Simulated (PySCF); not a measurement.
# NMR shielding calculation of C7H13FO

C7H13FO, SMILES C[C@H](CC=O)[C@@H](C)CF, computed with GIAO PBE0/6-31G* NMR shielding, non-relativistic, gas phase (PySCF 2.14.0).

The geometry comes from this level: GFN2-xTB. Figures and captions count atoms from 1; the log counts them from 0 in places.

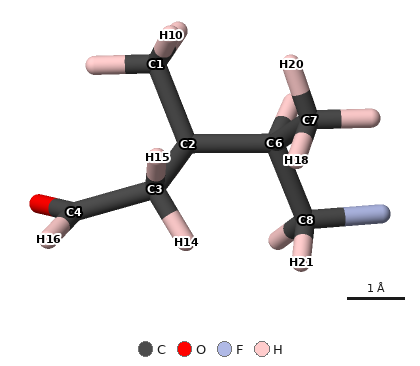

Fig. 1: The structure (stick view, seen on its broad side; atoms are numbered from 1 in the order of the input).

The input:
```
{"job": {"xc": "PBE0", "basis": "6-31G*", "kind": "nmr", "pop": false}, "charge": 0, "multiplicity": 1}
C      1.265701    -1.371619    -0.592977
C      0.507605    -0.053638    -0.438056
C      0.939120     0.643048     0.856114
C      2.301307     1.267701     0.760461
O      2.968971     1.363075    -0.229109
C     -1.014320    -0.270281    -0.529167
C     -1.618189    -0.963134     0.691344
C     -1.741706     1.049818    -0.787902
F     -3.042366     0.806300    -1.160888
H      1.056931    -2.046070     0.234194
H      0.985713    -1.865420    -1.519964
H      2.335106    -1.180517    -0.619935
H      0.802686     0.594304    -1.271345
H      0.252648     1.453008     1.117645
H      0.947207    -0.055968     1.695498
H      2.658521     1.673504     1.729538
H     -1.201434    -0.902360    -1.404633
H     -1.502941    -0.357094     1.586767
H     -2.681016    -1.123097     0.525877
H     -1.152168    -1.929816     0.858412
H     -1.795436     1.678645     0.107007
H     -1.282348     1.608996    -1.609732
```

The first line tells a small driver script what to run in PySCF; the rest is the geometry in Å.

Machine: 1 CPU thread, shared host.

Launch command:
```bash
OMP_NUM_THREADS=1 python <driver script> task.json out
```

What the program printed:
```
coarse grid: 17840 points
cycle   1  E = -448.9941225192  dE =  1.031e+00  |g| = 9.112e-01  |ddm| = 4.054e+00
cycle   2  E = -448.6081930831  dE =  3.859e-01  |g| = 1.675e+00  |ddm| = 2.489e+00
cycle   3  E = -449.1558175633  dE = -5.476e-01  |g| = 2.311e-01  |ddm| = 1.855e+00
cycle   4  E = -449.1666712136  dE = -1.085e-02  |g| = 6.719e-02  |ddm| = 2.503e-01
cycle   5  E = -449.1674633240  dE = -7.921e-04  |g| = 1.765e-02  |ddm| = 6.225e-02
cycle   6  E = -449.1675251906  dE = -6.187e-05  |g| = 5.067e-03  |ddm| = 1.785e-02
cycle   7  E = -449.1675301425  dE = -4.952e-06  |g| = 1.315e-03  |ddm| = 5.131e-03
final grid: 171104 points
cycle   8  E = -449.1051204129  dE = -5.366e-05  |g| = 1.416e-02  |ddm| = 3.968e-02
cycle   9  E = -449.1050578905  dE =  6.252e-05  |g| = 2.276e-02  |ddm| = 3.277e-02
cycle  10  E = -449.1051637268  dE = -1.058e-04  |g| = 3.607e-03  |ddm| = 2.110e-02
cycle  11  E = -449.1051664336  dE = -2.707e-06  |g| = 4.585e-04  |ddm| = 3.382e-03
cycle  12  E = -449.1051664692  dE = -3.560e-08  |g| = 1.666e-04  |ddm| = 5.654e-04
cycle  13  E = -449.1051664740  dE = -4.838e-09  |g| = 3.069e-05  |ddm| = 1.438e-04
cycle  14  E = -449.1051664742  dE = -1.862e-10  |g| = 1.131e-05  |ddm| = 4.140e-05
```

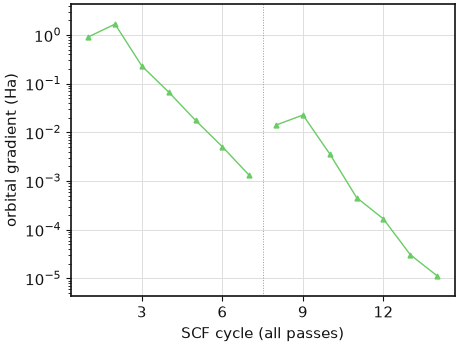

Fig. 2: Convergence of the self-consistent field: orbital gradient against the SCF cycle. The dotted line marks the change from a coarse to the final integration grid. The first 7 cycles use a coarse grid, the final grid takes over at cycle 8, and the field converges after 14 cycles in all.

```
converged SCF energy = -449.1051664742

GIAO shielding tensors (ppm)
atom      isotropic    diamagn.    paramagn.     s11        s22        s33       span
  0 C      175.810     249.495     -73.684    155.788    174.759    196.884     41.096
  1 C      168.279     241.846     -73.568    160.429    166.465    177.943     17.514
  2 C      149.921     252.627    -102.706    122.395    148.511    178.857     56.462
  3 C        7.599     247.052    -239.454    -78.150    -10.665    111.611    189.761
  4 O     -277.509     398.086    -675.595   -856.572   -373.846    397.892   1254.464
  5 C      155.974     240.394     -84.421    137.115    157.082    173.724     36.609
  6 C      183.464     249.272     -65.809    171.047    184.164    195.180     24.133
  7 C      109.937     246.539    -136.602     76.126     99.995    153.692     77.566
  8 F      429.190     467.383     -38.193    397.824    426.182    463.565     65.741
  9 H       31.629      31.979      -0.350     27.685     30.880     36.322      8.638
 10 H       31.573      31.178       0.395     27.413     28.942     38.365     10.952
 11 H       30.996      31.416      -0.420     26.034     30.154     36.800     10.766
 12 H       29.918      32.879      -2.961     25.784     29.163     34.806      9.022
 13 H       30.332      32.581      -2.249     25.990     29.903     35.105      9.115
 14 H       30.207      32.587      -2.380     27.738     28.505     34.379      6.641
 15 H       22.246      25.227      -2.981     19.447     20.259     27.034      7.587
 16 H       30.421      31.434      -1.014     26.868     29.571     34.823      7.955
 17 H       31.921      31.855       0.066     27.615     30.857     37.290      9.675
 18 H       30.893      30.291       0.602     25.942     29.616     37.119     11.177
 19 H       31.348      31.340       0.008     26.479     30.677     36.889     10.410
 20 H       27.988      30.791      -2.803     23.124     29.891     30.950      7.826
 21 H       27.715      30.308      -2.593     22.730     29.822     30.593      7.862
```

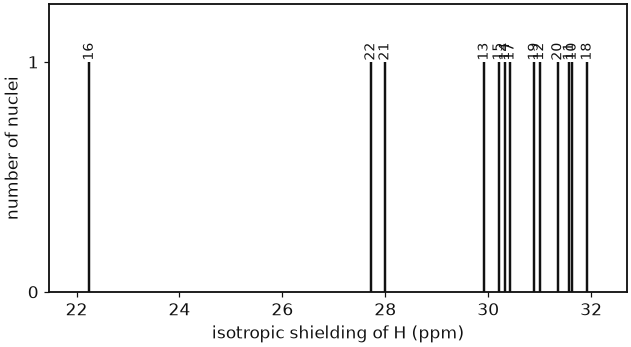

Fig. 3: Isotropic shieldings of the hydrogen nuclei in this fixed geometry, labelled by atom number; shielding grows to the right, so chemical shift grows to the left. The least shielded is H16 (22.2 ppm), the most shielded H18 (31.9 ppm).

Results in brief:

- outcome: converged
- total energy: −449.105166 hartree
- HOMO: −7.32 eV
- LUMO: −0.39 eV
- dipole moment: 2.09 D
- isotropic shielding, C: 7.6 to 183.5 ppm
- isotropic shielding, O: −277.5 ppm
- isotropic shielding, F: 429.2 ppm
- isotropic shielding, H: 22.2 to 31.9 ppm
- wall time: 21 s
- peak memory: 0.79 GiB

Hardware: one thread of Arm Neoverse V2. The machine was shared with other jobs.
